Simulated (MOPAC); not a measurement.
**One shape, several levels: Si2AsNH8 (SMILES N[SiH2][SiH2][AsH2])**

We compute a comparison of 3 runs (AM1, PM6-D3H4, PM7) of Si2AsNH8. 

The results are computed with MOPAC 23.2.5.

4 further runs of the same task are left out: 3 that didn't finish, 1 set aside as unsound or not needed.

**1. The molecule**

Si2AsNH8 has 12 atoms, charge 0, and is taken as a singlet. As SMILES, `N[SiH2][SiH2][AsH2]`. Geometry: a GFN2-xTB relaxation, a rough one for these elements and not checked as a minimum. This is one conformer, not always the lowest.

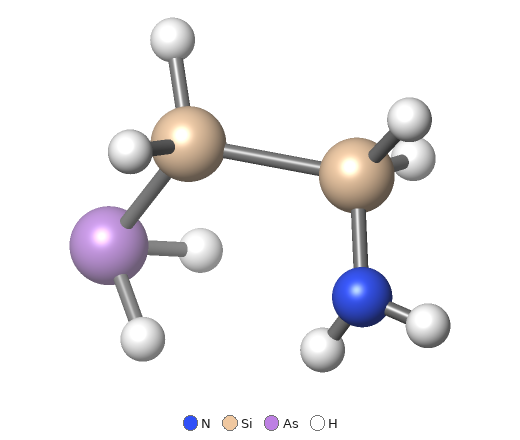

Viewed from a chosen angle; nitrogen blue, silicon light orange, arsenic purple, hydrogen white.

**2. Energy and forces at AM1 (run 1)**

Input file calc.mop:

```
AM1 DISP GRADIENTS BONDS 1SCF AUX(PRECISION=6) THREADS=1
gradient of AsH8NSi2

N -1.000300 1 1.244240 1 -1.021090 1
Si -0.398880 1 1.141250 1 0.593730 1
Si 1.320270 1 -0.408740 1 0.482480 1
As 0.674680 1 -2.552770 1 -0.199370 1
H -1.194080 1 0.394840 1 -1.529260 1
H -1.698660 1 1.934250 1 -1.245070 1
H -0.049480 1 2.526780 1 0.916550 1
H -1.428470 1 0.736960 1 1.579650 1
H 1.965240 1 -0.558400 1 1.802860 1
H 2.424660 1 0.002620 1 -0.405050 1
H 0.045460 1 -2.024580 1 -1.461060 1
H -0.660450 1 -2.436460 1 0.485620 1
```

On the command line:

```console
mopac calc.mop
```

calc.out:

```text
MOPAC v23.2.5
AM1 CALCULATION RESULTS
[...]
           Empirical Formula: H8 N Si2 As  =    12 atoms
      MOLECULAR POINT GROUP   :   C1
[...]
     SCF FIELD WAS ACHIEVED
[...]
                              SUM =          7.00476 KCAL/MOL = FINAL HEAT OF FORMATION
          TOTAL ENERGY            =       -609.36171 EV
          ELECTRONIC ENERGY       =      -2031.67105 EV
          CORE-CORE REPULSION     =       1422.30934 EV
          COSMO AREA              =        153.35 SQUARE ANGSTROMS
          COSMO VOLUME            =        154.70 CUBIC ANGSTROMS
          GRADIENT NORM           =         76.32265          =       22.03245 PER ATOM
          IONIZATION POTENTIAL    =          9.678813 EV
          HOMO LUMO ENERGIES (EV) =         -9.679 -0.870
          NO. OF FILLED LEVELS    =         13
          MOLECULAR WEIGHT        =        153.1625         POINT GROUP:  C1
[...]
 DIPOLE           X         Y         Z       TOTAL
 POINT-CHG.    -0.065    -1.557     0.342     1.596
 HYBRID        -1.774     1.429    -0.594     2.354
 SUM           -1.839    -0.128    -0.252     1.861
[...]
 * JOB ENDED NORMALLY *
[...]
```

It took 0.04 s on 1 thread of Arm Neoverse N1, shared host.

**3. Energy and forces at PM6-D3H4 (run 2)**

Input file input.mop:

```
PM6-D3H4 1SCF BONDS GRADIENTS DISP THREADS=1 AUX(PRECISION=6)
AsH8NSi2 charge 0

N     -1.000300 1     1.244240 1    -1.021090 1
Si    -0.398880 1     1.141250 1     0.593730 1
Si     1.320270 1    -0.408740 1     0.482480 1
As     0.674680 1    -2.552770 1    -0.199370 1
H     -1.194080 1     0.394840 1    -1.529260 1
H     -1.698660 1     1.934250 1    -1.245070 1
H     -0.049480 1     2.526780 1     0.916550 1
H     -1.428470 1     0.736960 1     1.579650 1
H      1.965240 1    -0.558400 1     1.802860 1
H      2.424660 1     0.002620 1    -0.405050 1
H      0.045460 1    -2.024580 1    -1.461060 1
H     -0.660450 1    -2.436460 1     0.485620 1
```

On the command line:

```console
mopac input.mop
```

input.out:

```text
MOPAC v23.2.5
PM6-D3H4 CALCULATION RESULTS
[...]
           Empirical Formula: H8 N Si2 As  =    12 atoms
      MOLECULAR POINT GROUP   :   C1
[...]
     SCF FIELD WAS ACHIEVED
[...]
                              SUM =          7.91876 KCAL/MOL = FINAL HEAT OF FORMATION
          TOTAL ENERGY            =       -560.00617 EV
          ELECTRONIC ENERGY       =      -1865.39383 EV
          CORE-CORE REPULSION     =       1305.38765 EV
          COSMO AREA              =        153.35 SQUARE ANGSTROMS
          COSMO VOLUME            =        154.70 CUBIC ANGSTROMS
          GRADIENT NORM           =         65.74433          =       18.97875 PER ATOM
          IONIZATION POTENTIAL    =          8.259941 EV
          HOMO LUMO ENERGIES (EV) =         -8.260 -0.471
          NO. OF FILLED LEVELS    =         13
          MOLECULAR WEIGHT        =        153.1625         POINT GROUP:  C1
[...]
 DIPOLE           X         Y         Z       TOTAL
 POINT-CHG.    -0.861    -1.308     0.100     1.569
 HYBRID        -1.519     0.864    -1.021     2.024
 SUM           -2.380    -0.443    -0.921     2.590
[...]
 * JOB ENDED NORMALLY *
[...]
```

It took 0.06 s on 1 thread of Arm Neoverse N1, shared host.

**4. Energy and forces at PM7 (run 3)**

Input file job.mop:

```
PM7 1SCF DISP GRADIENTS BONDS AUX(PRECISION=9) THREADS=1
AsH8NSi2, PM7

N -1.000300 1 1.244240 1 -1.021090 1
Si -0.398880 1 1.141250 1 0.593730 1
Si 1.320270 1 -0.408740 1 0.482480 1
As 0.674680 1 -2.552770 1 -0.199370 1
H -1.194080 1 0.394840 1 -1.529260 1
H -1.698660 1 1.934250 1 -1.245070 1
H -0.049480 1 2.526780 1 0.916550 1
H -1.428470 1 0.736960 1 1.579650 1
H 1.965240 1 -0.558400 1 1.802860 1
H 2.424660 1 0.002620 1 -0.405050 1
H 0.045460 1 -2.024580 1 -1.461060 1
H -0.660450 1 -2.436460 1 0.485620 1
```

On the command line:

```console
mopac job.mop
```

job.out:

```text
MOPAC v23.2.5
PM7 CALCULATION RESULTS
[...]
           Empirical Formula: H8 N Si2 As  =    12 atoms
      MOLECULAR POINT GROUP   :   C1
[...]
     SCF FIELD WAS ACHIEVED
[...]
                              SUM =        -30.00930 KCAL/MOL = FINAL HEAT OF FORMATION
          TOTAL ENERGY            =       -626.42860 EV
          ELECTRONIC ENERGY       =      -2040.10784 EV
          CORE-CORE REPULSION     =       1413.67924 EV
          COSMO AREA              =        153.35 SQUARE ANGSTROMS
          COSMO VOLUME            =        154.70 CUBIC ANGSTROMS
          GRADIENT NORM           =         68.78185          =       19.85561 PER ATOM
          IONIZATION POTENTIAL    =          9.438854 EV
          HOMO LUMO ENERGIES (EV) =         -9.439 -1.570
          NO. OF FILLED LEVELS    =         13
          MOLECULAR WEIGHT        =        153.1625         POINT GROUP:  C1
[...]
 DIPOLE           X         Y         Z       TOTAL
 POINT-CHG.    -0.639    -0.031     0.847     1.061
 HYBRID        -1.348    -0.301    -1.041     1.730
 SUM           -1.988    -0.332    -0.195     2.025
[...]
 * JOB ENDED NORMALLY *
[...]
```

Run time: 0.04 s. Hardware: 1 thread of Arm Neoverse N1, shared host.

**5. Overview of the runs**

| run | level | heat of formation (kcal/mol) | dipole moment (D) | HOMO energy (eV) | LUMO energy (eV) | wall time |
| --- | --- | --- | --- | --- | --- | --- |
| 1 | AM1 | 7.00 | 1.86 | -9.68 | -0.87 | 0.04 s |
| 2 | PM6-D3H4 | 7.92 | 2.59 | -8.26 | -0.47 | 0.06 s |
| 3 | PM7 | -30.01 | 2.02 | -9.44 | -1.57 | 0.04 s |

**6. What came out**

```
                                        quantity           value
                             run 3: total energy    -23.02083 Eh
                            run 3: dipole moment          2.02 D
                              run 3: HOMO energy        -9.44 eV
                              run 3: LUMO energy        -1.57 eV
                            run 3: HOMO–LUMO gap         7.87 eV
                        run 3: dispersion energy    -1.50 kJ/mol
run 3: heat of formation at this unrelaxed shape  -30.0 kcal/mol
                 run 3: largest force on an atom      1.941 eV/Å
```

In words: The dipole moment (its size) runs from 1.86 D (AM1) to 2.59 D (PM6-D3H4). The HOMO–LUMO gap runs from 7.79 eV (PM6-D3H4) to 8.81 eV (AM1). Force-field and semi-empirical energies have zeros of their own, so their totals don't compare. All runs together took 0.14 s, the longest 0.06 s.
